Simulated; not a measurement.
Input file:

```
crystal:
  periodic: [false, false, false]
  atoms:
    - {symbol: C, position_ang: [1.470068, 0.167439, -1.184976]}
    - {symbol: C, position_ang: [0.714451, -0.263378, -0.186314]}
    - {symbol: F, position_ang: [1.134780, -1.235429, 0.628151]}
    - {symbol: C, position_ang: [-0.605700, 0.239397, 0.138972]}
    - {symbol: F, position_ang: [-1.052324, 1.212678, -0.660835]}
    - {symbol: C, position_ang: [-1.409650, -0.152169, 1.127672]}
    - {symbol: F, position_ang: [-2.588081, 0.375601, 1.328401]}
    - {symbol: F, position_ang: [-1.139332, -1.082690, 1.998949]}
    - {symbol: H, position_ang: [1.113345, 0.953863, -1.832468]}
    - {symbol: H, position_ang: [2.445342, -0.266511, -1.354753]}
basis:
  gaussian: {orbitals: def2-TZVPP}
hamiltonian: {xc: pbe0, dispersion: d4}
output: {orbitals: {seedname: orbitals}}
```

Command:

```sh
dft run in.yaml --threads 8 --pin off --events-out ev --progress --plain --max-ram 18278MiB
```

Geometry: PBE0-D4/def2-TZVP.

The calculation used RKS PBE0-D4/def2-TZVPP.

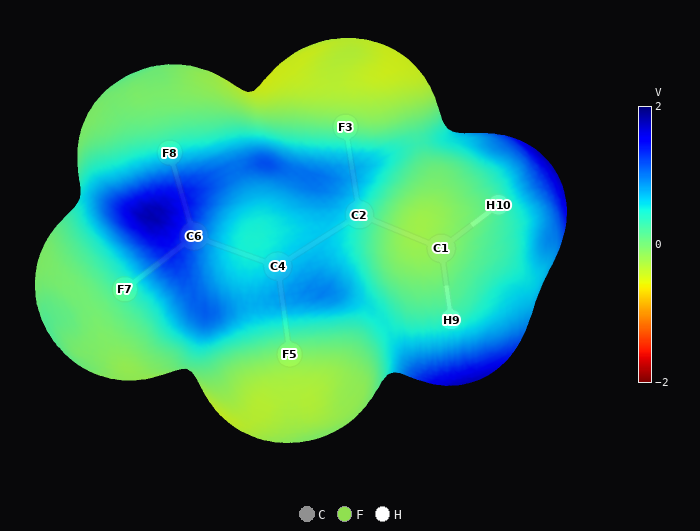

C4H2F4 (SMILES C=C(F)C(F)=C(F)F). The electrostatic potential painted on the density surface at 0.004 e/bohr³, seen across its widest extent; red is negative and blue positive.

Which sites attract a positive test charge, and which a negative one?

A positive charge is drawn to the negative regions and a negative charge to the positive ones. The most negative region (about −0.5 V) lies over F3, the most positive (about +1.8 V) over C6, H9 and H10.

Time and hardware: a run of the PBE0-D4/def2-TZVPP single point behind this (10 atoms in its input) took 2.3 s (wall time) on 8 threads of Arm Neoverse V1. The host was shared, and the program was a development build.
